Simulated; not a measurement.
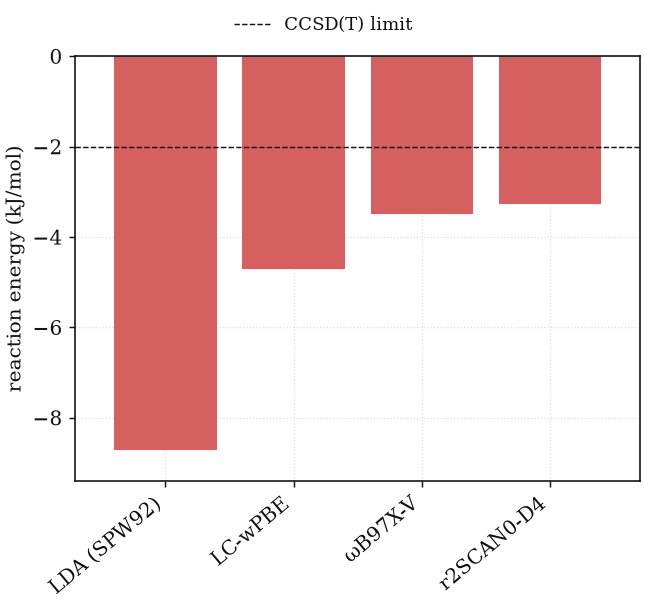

Electronic reaction energy of GaClF₂ ([F][Ga]([F])[Cl]) + CH₃BCl₂Se (C[Se]B(Cl)Cl) → CH₃F₂GaSe (C[Se][Ga]([F])[F]) + BCl₃ (ClB(Cl)Cl) (SMILES in brackets) at several levels (functionals in def2-TZVPP unless a basis is named), isolated molecules at PBE0-D4 triple-zeta geometries, minima by their frequencies, no zero-point or thermal terms. The line is frozen-core CCSD(T) at the basis limit (MP2 extrapolated from triple and quadruple zeta, plus CCSD(T) less MP2 in a smaller set). No dispersion term is added to LC-wPBE.

What do zero-point energy and temperature add?

Zero-point change −0.5 kJ/mol; at 298.15 K and 1 bar the CCSD(T) limit plus thermal terms gives an enthalpy of reaction of −1.7 and a free energy of −5.3 kJ/mol (harmonic PBE0-D4 modes, ideal gas).

Give the values.

```tsv
level	kJ/mol	less CCSD(T) limit
LDA (SPW92)	−8.7	−6.7
LC-wPBE	−4.7	−2.7
ωB97X-V	−3.5	−1.5
r2SCAN0-D4	−3.3	−1.3
CCSD(T) limit	−2.0	0.0
```

Known limits of this run: no scalar relativity up to krypton; outer-core shells are correlated without core-valence functions, which makes the correlated values less sure; one conformer of each flexible molecule.
